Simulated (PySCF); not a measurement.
H$_{3}$NNa (charge +1)

Input file:

```
{"job": {"kind": "inter", "xc": "wB97M-D3(BJ)", "basis": "def2-TZVPD", "pairs": false}, "charge": 1, "multiplicity": 1, "parts": [{"atoms": "0-0", "charge": 1, "multiplicity": 1}, {"atoms": "1-4", "charge": 0, "multiplicity": 1}]}
Na    -2.731242    -1.139859    -1.901764
N     -1.283310    -2.029859    -0.294994
H     -0.417124    -2.390031    -0.688269
H     -0.994539    -1.360741     0.414410
H     -1.683764    -2.808875     0.222198
```

Run with:

```sh
OMP_NUM_THREADS=1 python cluster_run.py task.json out
```

Geometry: PBE0-D3(BJ)/def2-TZVPD.

These are results of PySCF 2.14.0, wB97M-D3(BJ)/def2-TZVPD, SCF density, gas phase, not measurements.

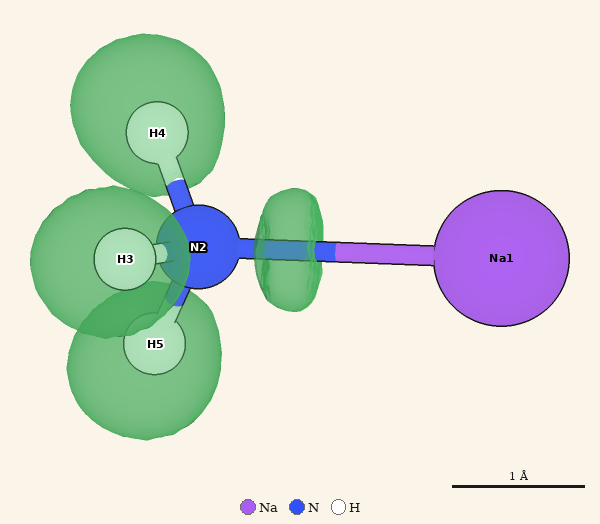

Figure 1. Isosurface of the ELF at 0.9 (green), seen at a tilt. Only the valence region is drawn (cores and ρ < 0.01 e/Å³ removed).

Where are the electrons localised?

The ELF exceeds this value in three regions around hydrogen nuclei and one lobe of the valence shell of N pointing towards Na. Along the contacts the grid gives the following. Na–N (2.34 Å): the ELF peaks at about 0.95 in the valence shell of N, 0.7 Å from its nucleus, and is about 0.35 at the midpoint. N–H (1.02 Å): the ELF climbs to about 1 towards the hydrogen, as it does in any bond to H: an ordinary covalent bond to hydrogen.

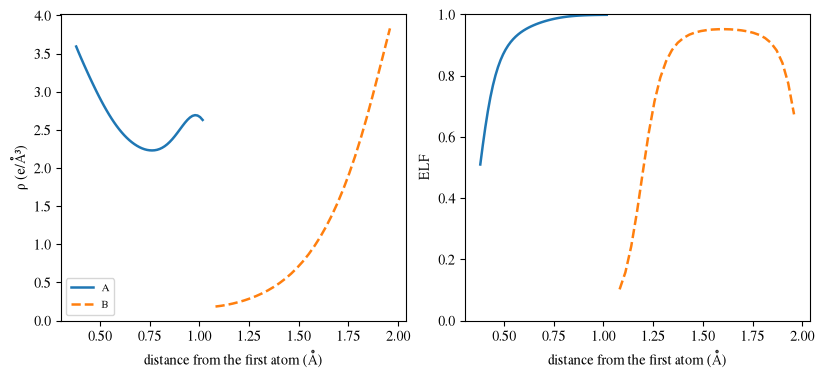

Figure 2. Total electron density and electron localisation function along straight lines between neighbouring atoms. The curves leave out the atomic cores.

Which curve belongs to which contact (Na–N and N–H)? The first atom named is at distance zero.

Curve A: N–H (1.02 Å): ρ is about 2.9 e/Å³ halfway; the ELF climbs to about 1 towards the hydrogen (a covalent bond by its length). Curve B: Na–N (2.34 Å): ρ is about 0.22 e/Å³ halfway; the ELF peaks at about 0.95 in the valence shell of N, 0.7 Å from its nucleus, and is about 0.35 at the midpoint.

The PySCF run behind this (5 atoms in its input) needed 13 s (wall time) on one thread of Arm Neoverse N1, with a peak memory of 0.44 GiB. The host was shared with other jobs, which can slow a run.
